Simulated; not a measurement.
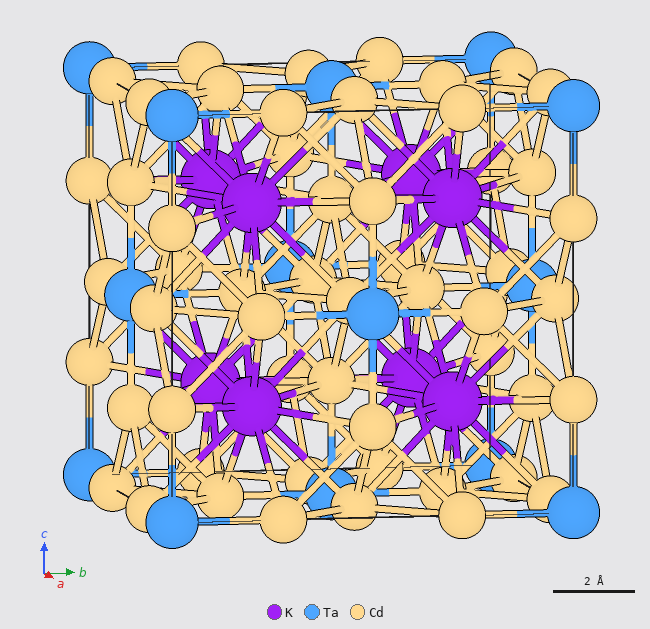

Crystal structure, ball-and-stick style, seen slightly off an axis. The edges of the conventional unit cell are marked. Cell: a = 10.17 Å, b = 10.17 Å, c = 10.17 Å, α = 90.00°, β = 90.00°, γ = 90.00°.

The structure was taken from a structure type filled with these elements by a generator (whether the compound takes this form wasn't checked). Earlier steps of the study, as a rule a relaxation of our own, may have changed the cell and positions, so they can lie some per cent off the listed ones. It was the input of a calculation with the program.

Question: Give a description of the structure.

Answer: Chemical formula K$_{2}$TaCd$_{6}$. The symmetry is that of Fm-3m (No. 225), on a face-centred cubic lattice. One cell contains 8 K, 4 Ta, 24 Cd, 36 atoms in all. Numbers of contacts at bonding distance: K 12, Ta 6 and Cd 9.

Setup: DFT PBE, scalar-relativistic, plane waves, PAW; E_cut = 420 eV, k-points about 0.18 Å⁻¹ apart, Gaussian smearing of 0.1 eV, no spin polarisation.

Question: Is the electronic structure metallic or gapped?

Answer: A metal: bands cross the Fermi level.

Question: State the Bader charges by element.

Answer: K +0.72 e; Ta +0.48 e; Cd -0.32 e.

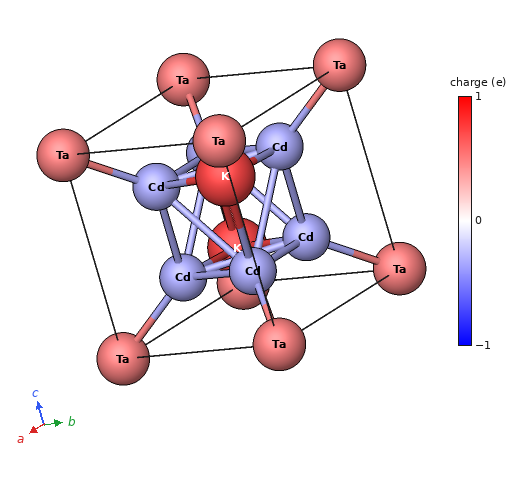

The atoms coloured by those charges. The run's cell of 9 atoms is drawn, so axes and origin can differ from the first picture.

Question: Does this geometry sit at a stationary point of the energy?

Answer: Yes. All forces vanish to within 0.01 eV/Å. The pressure is 0.0 GPa, close to zero.

Timing: the PBE single point behind this (9 atoms in its input) needed 2.5 min of wall time on one thread of Intel Xeon at 2.8 GHz (Skylake/Cascade Lake), with a peak memory of 1.4 GiB. The command was `dft run input.yaml --threads 1 --pin off --max-ram 2560MiB --backend cpu --events-out ev --progress --plain --runs-dir out`. The host was shared with other jobs. The program was a development build.
